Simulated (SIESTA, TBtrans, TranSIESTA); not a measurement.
# 1 layer of NaF(001) between Mo(100) leads: electron transport, first of a series, part 4 of 5

How does the conductance change along a series of junctions, the first being 1 layer of NaF(001) between Mo(100) leads? The current runs along the third cell vector; the first and last atoms are layers of the leads.

SIESTA 5.4.2, TranSIESTA 5.4.2 and TBtrans 5.4.2; LDA, numerical atomic orbitals (SZP), PseudoDojo norm-conserving files converted to PSML; Green functions with half-infinite leads (the session's first sound run).

So far, conductance (G₀): step 4 (T(E) at 0 V, 15 atoms, case layers 1) 0.0879; step 6 (16 atoms, case layers 2) 0.00926; step 8 (19 atoms, case layers 3) 0.00283.

## 10. T(E) at 0 V, 20 atoms, case layers 4

This step: LDA, numerical atomic orbitals (SZP), PseudoDojo norm-conserving files converted to PSML; open system by non-equilibrium Green functions (TBtrans 5.4.2).

TBT.fdf

```
TS.Voltage 0 eV
%block TBT.k
  16 0 0 0.0
  0 16 0 0.0
  0 0 1 0.0
%endblock TBT.k
%block TBT.Contour.line
  from -1.02 eV to 1.02 eV
  delta 0.04 eV
  method mid-rule
%endblock TBT.Contour.line
TBT.T.Bulk true
TBT.DOS.Gf true
TBT.T.Eig 0
TBT.Elecs.Eta 0.0001 eV
%include DEV.fdf
```

Command:

```bash
$ OMP_NUM_THREADS=1 mpirun -n 4 tbtrans TBT.fdf > s3.tbt0.out
```

What it wrote:

```text
[set-up: chosen lines alone; mixer, timer, moment and ruler lines and repeats of a warning are left out throughout]
                           *  WELCOME TO TBtrans  *
reinit: Reading from file TBT.fdf
reinit: System Label: DEV
tbt: Number of transport k-points = 130
tbt: Electronic temperature (reference)             =  300.0000 K
tbt: No applied bias
tbt:           >> Electrodes <<
tbt: >> Left
tbt:   Chemical shift                               =    0.000000 eV
tbt:   Electronic temperature                       =  300.000000 K
[...]
tbt:   Chemical shift                               =    0.000000 eV
tbt:   Electronic temperature                       =  300.000000 K
tbt:   Electrode self-energy imaginary Eta          =  0.1000E-03 eV
ts:              >> TBtrans contour <<
 Left principal cell is perfect!
 Right principal cell is perfect!
Region (12): [A]-device
  [ 5 -- 16 ]
  [ 1 -- 4 ]
  [ 17 -- 20 ]
  [ 12 -- 16 ]
Region (3): [TRI] device region
tbt: [memory] sum of electrode and sparse: 4.821 MB
tbt: Estimated file size of DEV.TBT.nc: 5.750 MB
[...]
Currents (ensure entire Fermi function window):
Left -> Right, V [V] / I [A]:  0.00000     V /  0.00000     A
Left -> Right, V [V] / P [W]:  0.00000     V /  0.00000     W
```

The job ended after 32 s (4 MPI ranks of Arm Neoverse V1, shared host; peak memory 0.22 GiB).

One spin. Table of transmission by energy, zero at the Fermi level:

```tsv
energy (eV)	transmission
-1.000	3.3e-5
-0.920	5.8e-5
-0.800	1.1e-4
-0.720	1.0e-4
-0.600	5.7e-4
-0.520	3.3e-4
-0.400	1.6e-4
-0.320	1.3e-4
-0.200	1.3e-4
-0.120	4.8e-4
0.000	8.5e-4
0.120	0.00171
0.200	0.00345
0.320	0.0207
0.400	0.0275
0.480	0.0279
0.600	0.0302
0.720	0.0566
0.800	0.0787
0.840	0.0797
0.880	0.0776
1.000	0.0801
```

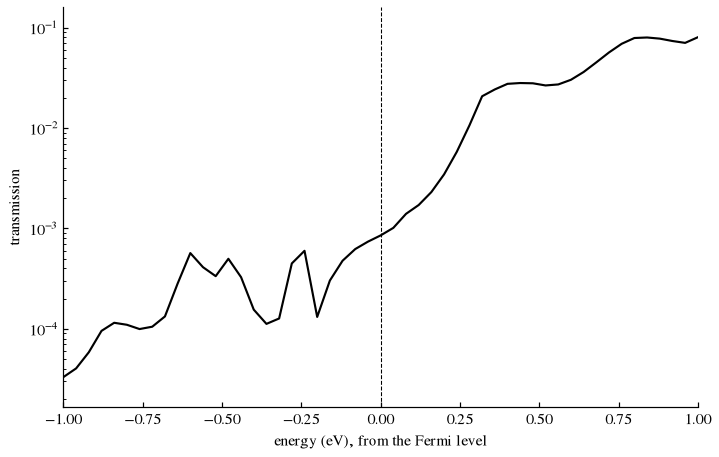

Transmission against energy.

The conductance is 9.0e-4 G0, 0.010 times that of the case layers 1. The thermopower is negative, since T(E) rises through the Fermi level. By hand: Mott's formula S = −(π²k²T/3e) d ln T/dE has the factor 7.33 µV/K × eV at 300 K; T(−0.05 eV) = 7.09e-4 and T(+0.05 eV) = 0.001108 give a slope of 4.46 per eV and S ≈ -32.7 µV/K, against -39.1 from the full integral. Per area that is a resistance of 1.44 Ω µm².

## 11. Self-consistent junction, 0 V, 23 atoms, case layers 5

This step: LDA, numerical atomic orbitals (SZP), PseudoDojo norm-conserving files converted to PSML; open system by non-equilibrium Green functions (TranSIESTA 5.4.2).

System of this step: 5 layers of NaF(001) between Mo(100) leads. The cell holds 23 atoms: 13 Mo, 5 F and 5 Na. Its edges and angles: a = 3.160 Å, b = 3.160 Å, c = 33.360 Å, α = 90.0°, β = 90.0°, γ = 90.0°. Regions: left electrode layer, 4 atoms (4 Mo); scattering region, 15 atoms (5 Mo, 5 F and 5 Na); right electrode layer, 4 atoms (4 Mo). The structure's axis is c.

Changed here: layers 5.

DEV.fdf

```
SystemLabel DEV
NumberOfAtoms 23
NumberOfSpecies 3
%block ChemicalSpeciesLabel
  1 42 Mo
  2 9 F
  3 11 Na
%endblock ChemicalSpeciesLabel
LatticeConstant 1.0 Ang
%block LatticeVectors
  3.160000 0.000000 0.000000
  0.000000 3.160000 0.000000
  0.000000 0.000000 33.360000
%endblock LatticeVectors
AtomicCoordinatesFormat Ang
%block AtomicCoordinatesAndAtomicSpecies
  0.000000 0.000000 0.790000 1
  1.580000 1.580000 2.370000 1
  0.000000 0.000000 3.950000 1
  1.580000 1.580000 5.530000 1
  0.000000 0.000000 7.110000 1
  1.580000 1.580000 8.690000 1
  1.580000 1.580000 11.190000 2
  0.000000 0.000000 11.190000 3
  0.000000 0.000000 13.540000 2
  1.580000 1.580000 13.540000 3
  1.580000 1.580000 15.890000 2
  0.000000 0.000000 15.890000 3
  0.000000 0.000000 18.240000 2
  1.580000 1.580000 18.240000 3
  1.580000 1.580000 20.590000 2
  0.000000 0.000000 20.590000 3
  1.580000 1.580000 23.090000 1
  0.000000 0.000000 24.670000 1
  1.580000 1.580000 26.250000 1
  0.000000 0.000000 27.830000 1
  1.580000 1.580000 29.410000 1
  0.000000 0.000000 30.990000 1
  1.580000 1.580000 32.570000 1
%endblock AtomicCoordinatesAndAtomicSpecies
XC.Functional LDA
XC.Authors PW92
PAO.BasisSize SZP
PAO.EnergyShift 0.01 Ry
PAO.SplitNorm 0.15
Mesh.Cutoff 300 Ry
ElectronicTemperature 300 K
Spin non-polarized
MaxSCFIterations 200
SCF.MustConverge true
SCF.DM.Tolerance 0.002
SCF.H.Tolerance 0.03 eV
TS.SCF.DM.Tolerance 0.0001
TS.SCF.H.Tolerance 2.205e-04 Ry
SCF.Mixer.Method Pulay
SCF.Mixer.Weight 0.05
SCF.Mixer.History 10
WriteMullikenPop 1
%block kgrid.MonkhorstPack
  8 0 0 0.0
  0 8 0 0.0
  0 0 2 0.0
%endblock kgrid.MonkhorstPack
%block TS.Elecs
  Left
  Right
%endblock TS.Elecs
%block TS.Elec.Left
  HS ELEC.TSHS
  DM-init bulk
  chemical-potential Left
  semi-inf-direction -A3
  electrode-position 1
  bulk true
  Eta 0.0001 eV
  Out-of-core true
  tbt.Out-of-core false
%endblock TS.Elec.Left
%block TS.Elec.Right
  HS ELEC.TSHS
  DM-init bulk
  chemical-potential Right
  semi-inf-direction +A3
  electrode-position end -1
  bulk true
  Eta 0.0001 eV
  Out-of-core true
  tbt.Out-of-core false
%endblock TS.Elec.Right
%block TS.ChemPots
  Left
  Right
%endblock TS.ChemPots
%block TS.ChemPot.Left
  mu V/2
  contour.eq
    begin
      C-Left
      T-Left
    end
%endblock TS.ChemPot.Left
%block TS.Contour.C-Left
  part circle
  from -80.0 eV + V/2 to -10 kT + V/2
  points 40
  method g-legendre
%endblock TS.Contour.C-Left
%block TS.Contour.T-Left
  part tail
  from prev to inf
  points 10
  method g-fermi
%endblock TS.Contour.T-Left
%block TS.ChemPot.Right
  mu -V/2
  contour.eq
    begin
      C-Right
      T-Right
    end
%endblock TS.ChemPot.Right
%block TS.Contour.C-Right
  part circle
  from -80.0 eV - V/2 to -10 kT - V/2
  points 40
  method g-legendre
%endblock TS.Contour.C-Right
%block TS.Contour.T-Right
  part tail
  from prev to inf
  points 10
  method g-fermi
%endblock TS.Contour.T-Right
TS.Elecs.Neglect.Principal true
TS.Contours.Eq.Pole 2.5 eV
%block TS.Contours.nEq
  neq
%endblock TS.Contours.nEq
%block TS.Contour.nEq.neq
  part line
  from -|V|/2 - 5 kT to |V|/2 + 5 kT
  delta 0.02 eV
  method mid-rule
%endblock TS.Contour.nEq.neq
Diag.ParallelOverK true
SaveElectrostaticPotential true
DM.UseSaveDM true
SolutionMethod transiesta
TS.Voltage 0 eV
TS.SCF.dQ.Converge false
TS.Contours.nEq.Eta 0.005 eV
```

Command:

```bash
$ OMP_NUM_THREADS=1 mpirun -n 4 siesta DEV.fdf > s4.scf0.out
```

What it wrote:

```text
[...]
initatomlists: Number of atoms, orbitals, and projectors:     23   254   339
siesta: k-grid: Number of k-points = 77
ts: Voltage                                         =    0.0000 Volts
Attempting to read DM, EDM from TSDE file... Failed...
Attempting to read DM from file... Failed...
InitMesh: MESH = 36 x 36 x 360 = 466560
[...]
iscf     Eharris(eV)        E_KS(eV)     FreeEng(eV)     dDmax    Ef(eV) dHmax(eV)
[...]
ts-scf:   20   -41084.152275   -41084.150230   -41084.150230  0.000045 -3.851236  0.007539
[...]
ts-scf:   22   -41084.167864   -41084.159684   -41084.159684  0.000112 -3.851236  0.003588
ts-q:   148.874    54.839     1.141    54.839     1.144 -0.136E-02
ts-scf:   23   -41084.161377   -41084.160531   -41084.160531  0.000008 -3.851236  0.001088
[...]
SCF Convergence by DM+H criterion
max |DM_out - DM_in|         :     0.0000076905
max |H_out - H_in|      (eV) :     0.0010882825
     Q(TS) - Q(dev)          :    -0.0013629763
SCF cycle converged after 23 iterations
Total charge                  [Q]  :    261.99864
Excess charge                [dQ]  : -1.36298E-03
siesta:         Total =  -34433.649849
siesta:         Fermi =      -3.851236
Job completed
```

Elapsed: 2.5 min, on 4 MPI ranks; peak memory 1.1 GiB.

The potential energy less E_F, planar mean oscillates, so the rows of the table below give means over windows of 2.5 Å about each position, cut where the curve ends. Its first 14 maxima inside the range that stand out by 2 % of the span (Å: eV): 1.6: -7.64, 3.2: -7.65, 4.8: -7.95, 6.3: -7.73, 7.9: -7.20, 10.1: 0.808, 12.3: 0.0573, 14.6: 0.00796, 17.1: 0.0346, 19.5: 0.0598, 21.7: 0.813, 23.9: -7.16, 25.5: -7.67, 27.1: -7.65. Its first 14 minima: 0.7: -27.5, 2.4: -27.6, 4.0: -27.7, 5.6: -27.7, 7.1: -27.6, 8.7: -26.9, 11.2: -14.6, 13.5: -15.0, 15.9: -14.7, 18.3: -14.9, 20.6: -14.6, 23.1: -26.9, 24.7: -27.1, 26.2: -27.7.

Electrostatic, planar mean. Potential energy less E_F, planar mean against z; means over each step:

```tsv
z (Å)	potential energy less E_F, planar mean (eV)
0.0	-18.7
2.5	-15.2
5.0	-17.8
7.5	-16.5
10.0	-6.43
12.5	-5.27
15.0	-5.09
17.5	-4.89
20.0	-4.53
22.5	-9.39
25.0	-16.2
27.5	-16.4
30.0	-18.1
32.5	-16.2
```

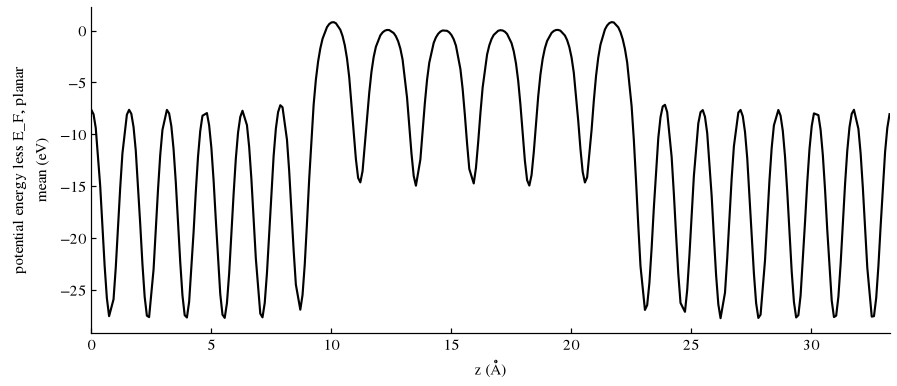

Potential energy less E_F, planar mean, plotted against z.

The open region is not held to a fixed charge; it ends 0.0014 electron under neutrality, which is small. The largest force on an atom between the electrode layers and over 3 Å from them is 1.3 eV/Å, so this geometry lies well off its minimum at this level.

## 12. Transmission at zero bias, 23 atoms, case layers 5

This step: LDA, numerical atomic orbitals (SZP), PseudoDojo norm-conserving files converted to PSML; open system by non-equilibrium Green functions (TBtrans 5.4.2).

TBT.fdf is that of step 10.

Command:

```bash
$ OMP_NUM_THREADS=1 mpirun -n 4 tbtrans TBT.fdf > s4.tbt0.out
```

What it wrote:

```text
[set-up: chosen lines alone; mixer, timer, moment and ruler lines and repeats of a warning are left out throughout]
                           *  WELCOME TO TBtrans  *
reinit: Reading from file TBT.fdf
reinit: System Label: DEV
tbt: Number of transport k-points = 130
tbt: Electronic temperature (reference)             =  300.0000 K
tbt: No applied bias
tbt:           >> Electrodes <<
tbt: >> Left
tbt:   Chemical shift                               =    0.000000 eV
tbt:   Electronic temperature                       =  300.000000 K
[...]
tbt:   Chemical shift                               =    0.000000 eV
tbt:   Electronic temperature                       =  300.000000 K
tbt:   Electrode self-energy imaginary Eta          =  0.1000E-03 eV
ts:              >> TBtrans contour <<
 Left principal cell is perfect!
 Right principal cell is perfect!
Region (15): [A]-device
  [ 5 -- 19 ]
  [ 1 -- 4 ]
  [ 20 -- 23 ]
  [ 16 -- 19 ]
Region (3): [TRI] device region
tbt: [memory] sum of electrode and sparse: 5.309 MB
tbt: Estimated file size of DEV.TBT.nc: 6.509 MB
[...]
Currents (ensure entire Fermi function window):
Left -> Right, V [V] / I [A]:  0.00000     V /  0.00000     A
Left -> Right, V [V] / P [W]:  0.00000     V /  0.00000     W
```

It took 33 s on 4 MPI ranks; peak memory 0.2 GiB.

One spin. Table of transmission by energy, zero at the Fermi level:

```tsv
energy (eV)	transmission
-1.000	6.5e-6
-0.920	8.9e-6
-0.800	1.5e-5
-0.720	1.3e-5
-0.600	5.6e-5
-0.520	2.4e-5
-0.400	5.6e-5
-0.320	2.0e-5
-0.200	2.8e-5
-0.120	1.0e-4
0.000	2.2e-4
0.120	5.4e-4
0.200	0.00139
0.320	0.0128
0.400	0.0220
0.480	0.0255
0.600	0.0306
0.720	0.0534
0.800	0.0574
0.880	0.0564
1.000	0.0563
```

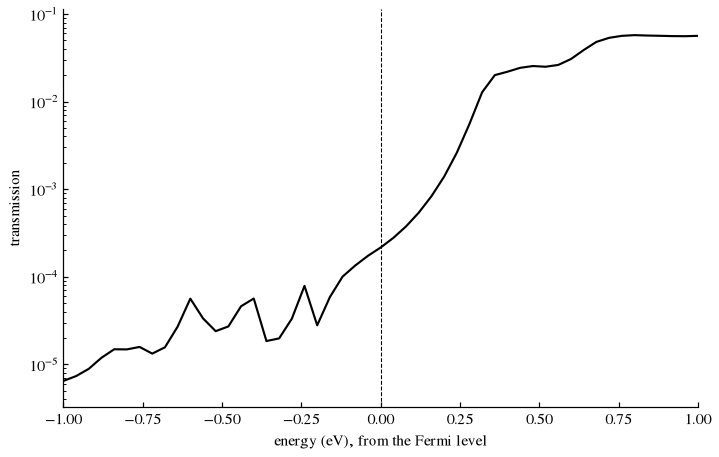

Transmission, plotted against energy.

The conductance is 2.3e-4 G0, 0.0026 times that of the case layers 1. The thermopower is negative, since T(E) rises through the Fermi level. Per area that is a resistance of 5.57 Ω µm².

## 13. Self-consistent junction, 0 V, 24 atoms, case layers 6

This step: LDA, numerical atomic orbitals (SZP), PseudoDojo norm-conserving files converted to PSML; open system by non-equilibrium Green functions (TranSIESTA 5.4.2).

System of this step: 6 layers of NaF(001) between Mo(100) leads. The cell holds 24 atoms: 12 Mo, 6 F and 6 Na. Its edges and angles: a = 3.160 Å, b = 3.160 Å, c = 34.130 Å, α = 90.0°, β = 90.0°, γ = 90.0°. Regions: left electrode layer, 4 atoms (4 Mo); scattering region, 16 atoms (4 Mo, 6 F and 6 Na); right electrode layer, 4 atoms (4 Mo). The structure's axis is c.

Changed here: layers 6.

DEV.fdf: that of step 11 with these lines changed.

```diff
@@ -1,3 +1,3 @@
 SystemLabel DEV
-NumberOfAtoms 23
+NumberOfAtoms 24
 NumberOfSpecies 3
@@ -12,3 +12,3 @@
   0.000000 3.160000 0.000000
-  0.000000 0.000000 33.360000
+  0.000000 0.000000 34.130000
 %endblock LatticeVectors
@@ -32,9 +32,10 @@
   0.000000 0.000000 20.590000 3
-  1.580000 1.580000 23.090000 1
-  0.000000 0.000000 24.670000 1
-  1.580000 1.580000 26.250000 1
-  0.000000 0.000000 27.830000 1
-  1.580000 1.580000 29.410000 1
-  0.000000 0.000000 30.990000 1
-  1.580000 1.580000 32.570000 1
+  0.000000 0.000000 22.940000 2
+  1.580000 1.580000 22.940000 3
+  0.000000 0.000000 25.440000 1
+  1.580000 1.580000 27.020000 1
+  0.000000 0.000000 28.600000 1
+  1.580000 1.580000 30.180000 1
+  0.000000 0.000000 31.760000 1
+  1.580000 1.580000 33.340000 1
 %endblock AtomicCoordinatesAndAtomicSpecies
```

Command:

```bash
$ OMP_NUM_THREADS=1 mpirun -n 4 siesta DEV.fdf > s5.scf0.out
```

What it wrote:

```text
[...]
initatomlists: Number of atoms, orbitals, and projectors:     24   258   342
siesta: k-grid: Number of k-points = 77
ts: Voltage                                         =    0.0000 Volts
Attempting to read DM, EDM from TSDE file... Failed...
Attempting to read DM from file... Failed...
InitMesh: MESH = 36 x 36 x 360 = 466560
[...]
iscf     Eharris(eV)        E_KS(eV)     FreeEng(eV)     dDmax    Ef(eV) dHmax(eV)
[...]
ts-scf:   20   -41081.878630   -41081.858023   -41081.858023  0.000077 -3.854183  0.011623
[...]
ts-scf:   22   -41081.905742   -41081.854282   -41081.854282  0.000174 -3.854183  0.003175
ts-q:   150.877    54.839     1.141    54.839     1.141 -0.279E-02
ts-scf:   23   -41081.851678   -41081.852981   -41081.852981  0.000023 -3.854183  0.002287
[...]
SCF Convergence by DM+H criterion
max |DM_out - DM_in|         :     0.0000228342
max |H_out - H_in|      (eV) :     0.0022866905
     Q(TS) - Q(dev)          :    -0.0027880234
SCF cycle converged after 23 iterations
Total charge                  [Q]  :    263.99721
Excess charge                [dQ]  : -2.78802E-03
siesta:         Total =  -34431.342300
siesta:         Fermi =      -3.854183
Job completed
```

It took 2.6 min on 4 MPI ranks; peak memory 1.1 GiB.

The potential energy less E_F, planar mean oscillates, so the rows of the table below give means over windows of 2.5 Å about each position, cut where the curve ends. Its first 14 maxima inside the range that stand out by 2 % of the span (Å: eV): 1.6: -7.69, 3.2: -7.84, 4.7: -7.65, 6.4: -7.77, 7.9: -7.22, 10.0: 0.810, 12.3: 0.0620, 14.7: 0.0397, 17.1: 0.0437, 19.4: 0.0399, 21.7: 0.0498, 24.0: 0.779, 26.3: -7.22, 27.8: -7.77. Its first 14 minima: 0.8: -27.7, 2.4: -27.8, 4.0: -27.7, 5.5: -27.7, 7.0: -26.9, 8.7: -26.8, 11.2: -14.7, 13.6: -14.9, 15.9: -14.8, 18.2: -14.8, 20.6: -14.9, 22.8: -13.9, 25.4: -26.8, 27.0: -27.7.

Electrostatic, planar mean. The potential energy less E_F, planar mean by z; means over each step:

```tsv
z (Å)	potential energy less E_F, planar mean (eV)
0.0	-18.7
2.5	-15.2
5.0	-17.8
7.5	-16.6
10.0	-6.38
12.5	-5.29
15.0	-5.07
17.5	-4.89
20.0	-4.69
22.5	-4.40
25.0	-9.81
27.5	-17.4
30.0	-15.4
32.5	-18.6
```

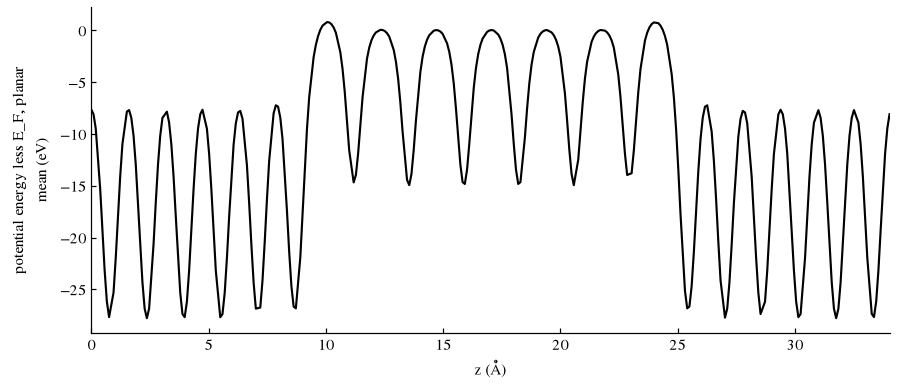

Potential energy less E_F, planar mean, plotted against z.

The open region is not held to a fixed charge; it ends 0.0028 electron under neutrality, which is small.

## 14. Transmission at zero bias, 24 atoms, case layers 6

This step: LDA, numerical atomic orbitals (SZP), PseudoDojo norm-conserving files converted to PSML; open system by non-equilibrium Green functions (TBtrans 5.4.2).

TBT.fdf is that of step 12.

Command:

```bash
$ OMP_NUM_THREADS=1 mpirun -n 4 tbtrans TBT.fdf > s5.tbt0.out
```

What it wrote:

```text
[set-up: chosen lines alone; mixer, timer, moment and ruler lines and repeats of a warning are left out throughout]
                           *  WELCOME TO TBtrans  *
reinit: Reading from file TBT.fdf
reinit: System Label: DEV
tbt: Number of transport k-points = 130
tbt: Electronic temperature (reference)             =  300.0000 K
tbt: No applied bias
tbt:           >> Electrodes <<
tbt: >> Left
tbt:   Chemical shift                               =    0.000000 eV
tbt:   Electronic temperature                       =  300.000000 K
[...]
tbt:   Chemical shift                               =    0.000000 eV
tbt:   Electronic temperature                       =  300.000000 K
tbt:   Electrode self-energy imaginary Eta          =  0.1000E-03 eV
ts:              >> TBtrans contour <<
 Left principal cell is perfect!
 Right principal cell is perfect!
Region (16): [A]-device
  [ 5 -- 20 ]
  [ 1 -- 4 ]
  [ 21 -- 24 ]
  [ 16 -- 20 ]
Region (4): [TRI] device region
tbt: [memory] sum of electrode and sparse: 5.303 MB
tbt: Estimated file size of DEV.TBT.nc: 6.610 MB
[...]
Currents (ensure entire Fermi function window):
Left -> Right, V [V] / I [A]:  0.00000     V /  0.00000     A
Left -> Right, V [V] / P [W]:  0.00000     V /  0.00000     W
```

Elapsed: 34 s, on 4 MPI ranks; peak memory 0.21 GiB.

One spin. Transmission against energy, zero at the Fermi level:

```tsv
energy (eV)	transmission
-1.000	1.2e-6
-0.880	7.5e-6
-0.760	4.3e-6
-0.640	1.6e-5
-0.520	6.6e-6
-0.400	1.9e-5
-0.280	3.8e-5
-0.160	1.8e-5
-0.040	4.8e-5
0.000	6.2e-5
0.040	8.5e-5
0.160	3.4e-4
0.280	0.00328
0.400	0.0193
0.520	0.0279
0.640	0.0330
0.760	0.0400
0.880	0.0478
1.000	0.0475
```

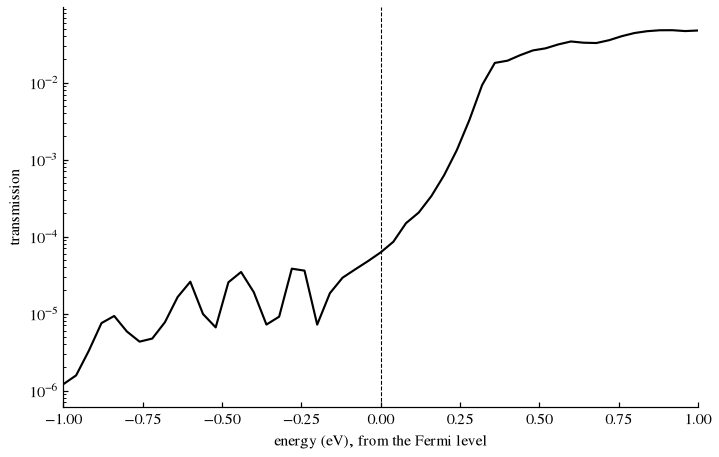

Transmission, plotted against energy.

The conductance is 7.2e-5 G0, 8.1e-4 times that of the case layers 1. That is a thermal mean; T at the Fermi level itself gives 6.2e-5 G0. The thermopower is negative, since T(E) rises through the Fermi level. By hand: Mott's formula S = −(π²k²T/3e) d ln T/dE has the factor 7.33 µV/K × eV at 300 K; T(−0.05 eV) = 4.53e-5 and T(+0.05 eV) = 1.01e-4 give a slope of 8.06 per eV and S ≈ -59.1 µV/K, against -73.3 from the full integral. Per area that is a resistance of 18.0 Ω µm².

(Continued in part 5 of 5.)

[Logs are printed without paths, hosts, clocks, repeated set-up lines and the standing remarks that a program may print on its own settings, such as how far it seeks lower states.]

[Hosts, paths, dates, database ids (printed as entryN), source tags and the programs' standing remarks are cut or masked in the printed files.]

[The hand estimate by Mott's formula is printed only where it lies within 25 % of the full integral.]
